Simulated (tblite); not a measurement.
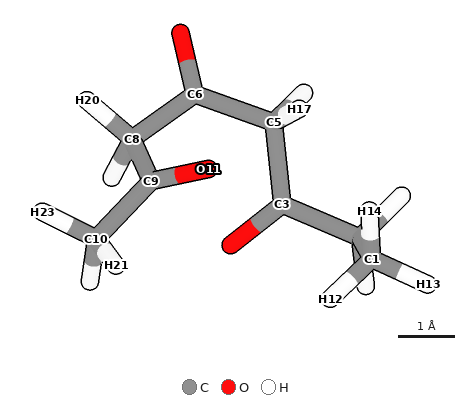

*The input geometry (stick view, seen at a tilt; atoms are numbered from 1 in the order of the input).*

Bond lengths as drawn: C–C 1.50 to 1.53 Å, C–H 1.08 to 1.11 Å and C–O 1.23 to 1.24 Å.

C8H12O3: geometry relaxation (part 1 of 2)

The run: geometry relaxation of C8H12O3, SMILES CCC(=O)CC(=O)CC(C)=O. Method and program: GFN2-xTB geometry optimisation, gas phase (tblite 0.8.0).

## Input file
```
{"job": {"xc": "GFN2-xTB", "basis": "xTB", "kind": "relax"}, "charge": 0, "multiplicity": 1}
C     -2.347900     1.459700     0.227500
C     -2.510500     0.027000    -0.228600
C     -1.152900    -0.678300    -0.251500
O     -0.512200    -0.726300    -1.307600
C     -0.674400    -1.280200     1.044400
C      0.745700    -1.782000     1.036000
O      1.023100    -2.836700     1.615300
C      1.853800    -1.008900     0.345000
C      1.772800     0.484200     0.432000
C      2.658100     1.262000    -0.495400
O      1.033000     1.062100     1.233900
H     -1.668500     2.003300    -0.421800
H     -3.329800     1.973300     0.213900
H     -1.962200     1.521700     1.246700
H     -2.945100    -0.011600    -1.220900
H     -3.181100    -0.526900     0.459100
H     -0.777100    -0.548800     1.850900
H     -1.330100    -2.134500     1.258200
H      1.854900    -1.312500    -0.705000
H      2.809800    -1.307800     0.791900
H      2.517600     2.341900    -0.334600
H      2.405800     1.028800    -1.534200
H      3.712500     1.017300    -0.287600
```

The first line tells a small driver script what to run in tblite; the rest is the geometry in Å.

Run as:
```bash
OMP_NUM_THREADS=1 python <driver script> task.json out
```

## The program's output
```
step      E/eV     max force
  0    -963.66341    2.474
  1    -963.68759    2.799
  2    -963.81106    0.388
  3    -963.81653    0.166
  4    -963.82506    0.328
  5    -963.82893    0.371
  6    -963.83375    0.207
  7    -963.83777    0.164
  8    -963.84267    0.165
  9    -963.84736    0.187
 10    -963.85355    0.174
 11    -963.85876    0.143
 12    -963.86243    0.132
 13    -963.86441    0.135
 14    -963.86551    0.108
 15    -963.86631    0.086
 16    -963.86699    0.078
 17    -963.86782    0.055
 18    -963.86834    0.056
 19    -963.86887    0.056
 20    -963.86923    0.048
 21    -963.86956    0.041
 22    -963.86986    0.042
 23    -963.87015    0.042
 24    -963.87045    0.047
 25    -963.87078    0.039
 26    -963.87078    0.039
 27    -963.87095    0.035
 28    -963.87118    0.050
 29    -963.87128    0.038
 30    -963.87139    0.038
 31    -963.87163    0.025
 32    -963.87171    0.025
 33    -963.87196    0.046
 34    -963.87212    0.073
 35    -963.87228    0.038
 36    -963.87244    0.027
 37    -963.87261    0.042
 38    -963.87284    0.053
 39    -963.87309    0.060
 40    -963.87341    0.053
 41    -963.87381    0.057
 42    -963.87417    0.054
 43    -963.87455    0.048
 44    -963.87492    0.038
 45    -963.87525    0.049
 46    -963.87552    0.057
 47    -963.87578    0.044
 48    -963.87602    0.039
 49    -963.87630    0.038
 50    -963.87665    0.040
 51    -963.87705    0.047
 52    -963.87744    0.041
 53    -963.87777    0.036
 54    -963.87806    0.039
 55    -963.87836    0.036
 56    -963.87865    0.037
 57    -963.87888    0.029
 58    -963.87905    0.023
 59    -963.87917    0.028
 60    -963.87928    0.022
 61    -963.87937    0.018
 62    -963.87949    0.023
 63    -963.87957    0.025
 64    -963.87974    0.025
 65    -963.87988    0.026
 66    -963.88002    0.025
 67    -963.88018    0.029
 68    -963.88043    0.036
 69    -963.88073    0.035
 70    -963.88104    0.033
 71    -963.88129    0.031
 72    -963.88149    0.030
 73    -963.88164    0.025
 74    -963.88174    0.026
 75    -963.88178    0.032
 76    -963.88185    0.019
 77    -963.88194    0.014
 78    -963.88206    0.017
 79    -963.88219    0.026
 80    -963.88232    0.028
 81    -963.88242    0.021
 82    -963.88255    0.020
 83    -963.88265    0.020
 84    -963.88274    0.023
 85    -963.88286    0.025
 86    -963.88304    0.030
 87    -963.88326    0.026
 88    -963.88343    0.022
 89    -963.88354    0.020
 90    -963.88362    0.019
 91    -963.88369    0.016
 92    -963.88374    0.013
 93    -963.88378    0.012
 94    -963.88380    0.009
 95    -963.88381    0.008
 96    -963.88383    0.007
 97    -963.88384    0.010
 98    -963.88385    0.008
 99    -963.88386    0.010
100    -963.88387    0.009
101    -963.88388    0.007
102    -963.88389    0.007
103    -963.88390    0.009
104    -963.88392    0.007
105    -963.88393    0.009
106    -963.88395    0.011
107    -963.88398    0.011
108    -963.88401    0.019
109    -963.88405    0.024
110    -963.88411    0.017
111    -963.88417    0.015
112    -963.88422    0.016
113    -963.88426    0.018
114    -963.88433    0.018
115    -963.88441    0.016
116    -963.88450    0.017
117    -963.88457    0.017
118    -963.88463    0.015
119    -963.88469    0.012
120    -963.88473    0.012
121    -963.88477    0.012
122    -963.88482    0.019
123    -963.88488    0.022
124    -963.88495    0.020
125    -963.88503    0.016
126    -963.88507    0.015
127    -963.88511    0.025
128    -963.88514    0.016
129    -963.88520    0.012
130    -963.88523    0.012
131    -963.88526    0.013
132    -963.88527    0.010
133    -963.88530    0.008
134    -963.88533    0.011
135    -963.88536    0.011
136    -963.88538    0.011
137    -963.88540    0.010
138    -963.88542    0.010
139    -963.88545    0.012
140    -963.88547    0.011
141    -963.88549    0.009
142    -963.88550    0.009
143    -963.88552    0.009
144    -963.88554    0.013
145    -963.88558    0.016
146    -963.88563    0.021
147    -963.88570    0.021
148    -963.88581    0.025
149    -963.88597    0.040
150    -963.88620    0.054
151    -963.88647    0.052
152    -963.88676    0.059
153    -963.88705    0.043
154    -963.88738    0.034
155    -963.88762    0.054
156    -963.88795    0.049
157    -963.88823    0.052
158    -963.88846    0.040
159    -963.88858    0.065
160    -963.88888    0.038
161    -963.88914    0.054
162    -963.88938    0.034
163    -963.88957    0.045
164    -963.88983    0.038
165    -963.89007    0.043
166    -963.89029    0.045
167    -963.89055    0.093
168    -963.89084    0.085
169    -963.89111    0.041
170    -963.89139    0.059
171    -963.89174    0.044
172    -963.89204    0.048
173    -963.89234    0.062
174    -963.89229    0.110
175    -963.89296    0.036
176    -963.89311    0.026
177    -963.89340    0.040
178    -963.89358    0.042
179    -963.89378    0.034
180    -963.89398    0.035
181    -963.89416    0.029
182    -963.89434    0.029
183    -963.89456    0.037
184    -963.89482    0.042
185    -963.89513    0.043
186    -963.89548    0.042
187    -963.89584    0.050
188    -963.89619    0.040
189    -963.89653    0.039
190    -963.89696    0.042
191    -963.89732    0.058
192    -963.89797    0.083
193    -963.89865    0.082
194    -963.89946    0.083
195    -963.90030    0.072
196    -963.90125    0.066
197    -963.89900    0.278
198    -963.90257    0.084
199    -963.90309    0.066
200    -963.90400    0.105
201    -963.90456    0.036
202    -963.90489    0.034
203    -963.90571    0.036
204    -963.90597    0.036
205    -963.90629    0.034
206    -963.90661    0.045
207    -963.90706    0.053
208    -963.90764    0.053
209    -963.90824    0.046
210    -963.90881    0.057
211    -963.90927    0.040
212    -963.90971    0.047
213    -963.91014    0.049
214    -963.91062    0.055
215    -963.91103    0.034
216    -963.91137    0.039
217    -963.91167    0.038
218    -963.91200    0.033
219    -963.91226    0.031
220    -963.91245    0.027
221    -963.91261    0.026
222    -963.91279    0.027
223    -963.91301    0.038
224    -963.91329    0.035
225    -963.91362    0.034
226    -963.91397    0.039
227    -963.91437    0.045
228    -963.91480    0.042
229    -963.91520    0.033
230    -963.91552    0.031
231    -963.91583    0.041
232    -963.91623    0.059
233    -963.91671    0.072
234    -963.91719    0.063
235    -963.91754    0.043
236    -963.91775    0.054
237    -963.91795    0.036
238    -963.91824    0.043
239    -963.91873    0.065
240    -963.91912    0.052
241    -963.91959    0.050
242    -963.92000    0.062
243    -963.92042    0.057
244    -963.92084    0.047
245    -963.92130    0.045
246    -963.92172    0.043
247    -963.92211    0.060
248    -963.92251    0.051
249    -963.92297    0.039
250    -963.92339    0.043
251    -963.92379    0.050
252    -963.92419    0.062
253    -963.92445    0.082
254    -963.92518    0.063
255    -963.92575    0.048
256    -963.92624    0.050
257    -963.92657    0.045
258    -963.92695    0.033
259    -963.92751    0.045
260    -963.92778    0.048
261    -963.92832    0.058
262    -963.92923    0.061
263    -963.93006    0.051
264    -963.93081    0.074
265    -963.93151    0.070
266    -963.93232    0.078
267    -963.93335    0.114
268    -963.93460    0.141
269    -963.93529    0.119
270    -963.93667    0.084
271    -963.93839    0.089
272    -963.94008    0.100
273    -963.93934    0.201
274    -963.94147    0.135
275    -963.94172    0.124
276    -963.94321    0.061
277    -963.94397    0.058
278    -963.94528    0.078
279    -963.94643    0.083
280    -963.94742    0.068
281    -963.94860    0.102
282    -963.95070    0.103
283    -963.95225    0.159
284    -963.95292    0.193
285    -963.95570    0.116
286    -963.95684    0.068
287    -963.95822    0.088
288    -963.95991    0.136
289    -963.96147    0.098
290    -963.96331    0.079
291    -963.96467    0.087
292    -963.96618    0.078
293    -963.96744    0.101
294    -963.96753    0.127
295    -963.96889    0.055
296    -963.96941    0.040
297    -963.97037    0.054
298    -963.97085    0.048
299    -963.97137    0.059
300    -963.97187    0.054
301    -963.97232    0.060
302    -963.97267    0.049
303    -963.97301    0.051
304    -963.97342    0.047
305    -963.97378    0.043
306    -963.97403    0.034
307    -963.97419    0.031
308    -963.97432    0.031
309    -963.97446    0.032
310    -963.97457    0.018
311    -963.97464    0.019
312    -963.97471    0.026
313    -963.97478    0.020
314    -963.97490    0.022
315    -963.97500    0.020
316    -963.97510    0.027
317    -963.97520    0.029
318    -963.97531    0.024
319    -963.97544    0.023
320    -963.97557    0.023
321    -963.97568    0.025
322    -963.97577    0.034
323    -963.97588    0.023
324    -963.97601    0.020
325    -963.97609    0.020
326    -963.97619    0.022
327    -963.97626    0.022
328    -963.97634    0.017
329    -963.97641    0.018
330    -963.97646    0.016
331    -963.97650    0.013
332    -963.97654    0.011
333    -963.97656    0.011
334    -963.97658    0.010
335    -963.97660    0.009
336    -963.97663    0.014
337    -963.97665    0.016
338    -963.97668    0.013
339    -963.97671    0.013
340    -963.97673    0.011
341    -963.97676    0.010
342    -963.97679    0.011
343    -963.97682    0.012
344    -963.97685    0.012
345    -963.97688    0.011
346    -963.97690    0.009
347    -963.97693    0.012
348    -963.97696    0.013
349    -963.97699    0.014
350    -963.97702    0.011
351    -963.97704    0.013
352    -963.97706    0.009
353    -963.97708    0.007
354    -963.97709    0.007
355    -963.97711    0.008
356    -963.97712    0.009
357    -963.97714    0.009
358    -963.97716    0.010
359    -963.97717    0.009
360    -963.97719    0.009
361    -963.97721    0.009
362    -963.97723    0.009
363    -963.97725    0.009
364    -963.97726    0.013
365    -963.97727    0.008
366    -963.97729    0.009
367    -963.97730    0.008
368    -963.97732    0.010
369    -963.97734    0.008
370    -963.97735    0.011
371    -963.97736    0.009
372    -963.97738    0.010
373    -963.97741    0.013
374    -963.97742    0.010
375    -963.97743    0.006
376    -963.97745    0.006
377    -963.97746    0.009
378    -963.97747    0.009
379    -963.97748    0.005
380    -963.97748    0.005
381    -963.97749    0.004
382    -963.97749    0.004
```

## Trajectory as extended XYZ (Å, eV, eV/Å), 12 frames, from step=0 to step=382
```
23
Properties=species:S:1:pos:R:3:forces:R:3 step=0 energy=-963.66341
C    -2.3479    1.4597    0.2275   -0.4970   0.6790   0.3200
C    -2.5105    0.0270   -0.2286    0.0970  -1.0800   0.6800
C    -1.1529   -0.6783   -0.2515    0.6830   0.4640  -2.2100
O    -0.5122   -0.7263   -1.3076   -0.9130  -0.0160   1.9170
C    -0.6744   -1.2802    1.0444   -0.0490   0.0150  -0.3790
C     0.7457   -1.7820    1.0360    0.7980  -1.8610   1.1840
O     1.0231   -2.8367    1.6153   -0.4720   1.6330  -0.9450
C     1.8538   -1.0089    0.3450   -0.1670  -0.1210   0.0330
C     1.7728    0.4842    0.4320   -1.5030   1.4400   1.3370
C     2.6581    1.2620   -0.4954    0.3060   0.2600   0.0150
O     1.0330    1.0621    1.2339    1.0970  -0.9520  -1.2040
H    -1.6685    2.0033   -0.4218    0.0170  -0.0190  -0.0540
H    -3.3298    1.9733    0.2139    0.5150  -0.2680  -0.0350
H    -1.9622    1.5217    1.2467    0.0090  -0.0670  -0.1320
H    -2.9451   -0.0116   -1.2209    0.0510   0.0500  -0.2250
H    -3.1811   -0.5269    0.4591    0.2490   0.3150  -0.2210
H    -0.7771   -0.5488    1.8509    0.0090   0.0160  -0.0660
H    -1.3301   -2.1345    1.2582    0.0700   0.1060   0.1450
H     1.8549   -1.3125   -0.7050    0.0020   0.0030  -0.0150
H     2.8098   -1.3078    0.7919   -0.0850  -0.1320  -0.0910
H     2.5176    2.3419   -0.3346    0.0110  -0.4230  -0.0140
H     2.4058    1.0288   -1.5342    0.1800  -0.0530   0.2240
H     3.7125    1.0173   -0.2876   -0.4080   0.0100  -0.2640
23
Properties=species:S:1:pos:R:3:forces:R:3 step=34 energy=-963.87212
C    -2.3175    1.4361    0.2309    0.0010   0.0060  -0.0090
C    -2.4737   -0.0192   -0.2236   -0.0060   0.0140  -0.0040
C    -1.1063   -0.6585   -0.2994   -0.0060  -0.0060  -0.0250
O    -0.4463   -0.6472   -1.3074   -0.0060  -0.0070   0.0110
C    -0.6517   -1.2647    1.0132   -0.0070   0.0120   0.0060
C     0.7537   -1.8124    1.0615   -0.0040  -0.0010  -0.0150
O     1.0149   -2.8465    1.6225    0.0050  -0.0050   0.0070
C     1.8118   -0.9961    0.3570    0.0050   0.0020  -0.0060
C     1.6982    0.5129    0.4733   -0.0330   0.0350   0.0550
C     2.6189    1.2487   -0.4609    0.0000   0.0070   0.0010
O     0.9588    1.0772    1.2389    0.0190  -0.0320  -0.0150
H    -1.6605    1.9736   -0.4483   -0.0060  -0.0030  -0.0140
H    -3.2881    1.9258    0.2363    0.0060   0.0020   0.0090
H    -1.8907    1.4960    1.2291   -0.0040  -0.0220  -0.0130
H    -2.9222   -0.0342   -1.2183    0.0030   0.0000  -0.0030
H    -3.1189   -0.5567    0.4715    0.0190  -0.0020   0.0030
H    -0.7055   -0.4657    1.7591    0.0070   0.0120   0.0250
H    -1.3505   -2.0496    1.3137   -0.0020   0.0040   0.0040
H     1.7461   -1.2490   -0.7054   -0.0010  -0.0140  -0.0040
H     2.7952   -1.3116    0.7153    0.0070   0.0000  -0.0110
H     2.5314    2.3209   -0.3079    0.0050   0.0050   0.0150
H     2.3500    1.0087   -1.4874   -0.0010   0.0000  -0.0010
H     3.6480    0.9385   -0.2960    0.0000  -0.0070  -0.0200
23
Properties=species:S:1:pos:R:3:forces:R:3 step=69 energy=-963.88073
C    -2.2985    1.4254    0.1604    0.0060   0.0110  -0.0080
C    -2.4804   -0.0441   -0.2382   -0.0100   0.0290   0.0130
C    -1.1206   -0.6997   -0.3111   -0.0110   0.0050   0.0070
O    -0.4799   -0.7431   -1.3307   -0.0030   0.0030   0.0270
C    -0.6457   -1.2416    1.0242    0.0130  -0.0020  -0.0050
C     0.7514   -1.8122    1.0602    0.0140  -0.0040   0.0180
O     1.0069   -2.8520    1.6122   -0.0080  -0.0080  -0.0020
C     1.8066   -0.9939    0.3540    0.0000   0.0010  -0.0050
C     1.7362    0.5092    0.5534   -0.0160   0.0180   0.0010
C     2.6028    1.2723   -0.4086    0.0180   0.0100  -0.0280
O     1.0532    1.0506    1.3852    0.0010  -0.0330  -0.0060
H    -1.7177    1.9523   -0.5930   -0.0080  -0.0170  -0.0150
H    -3.2691    1.9079    0.2502    0.0200  -0.0130  -0.0040
H    -1.7751    1.5156    1.1097   -0.0280  -0.0170  -0.0070
H    -2.9532   -0.0926   -1.2205    0.0180   0.0030   0.0000
H    -3.1146   -0.5488    0.4904    0.0140   0.0020   0.0170
H    -0.6564   -0.4040    1.7305   -0.0200  -0.0130  -0.0080
H    -1.3519   -1.9953    1.3825    0.0110   0.0180  -0.0040
H     1.6906   -1.1950   -0.7154    0.0070   0.0130  -0.0130
H     2.7963   -1.3473    0.6558   -0.0100  -0.0050   0.0070
H     2.6562    2.3200   -0.1250   -0.0050  -0.0010   0.0110
H     2.1563    1.1942   -1.3986   -0.0140   0.0150  -0.0140
H     3.6019    0.8490   -0.4599    0.0110  -0.0150   0.0180
```

The GFN2-xTB geometry optimisation behind this (23 atoms in its input) needed 3.3 s of wall time on one thread of Arm Neoverse V1. The host was shared, so the time is rough.
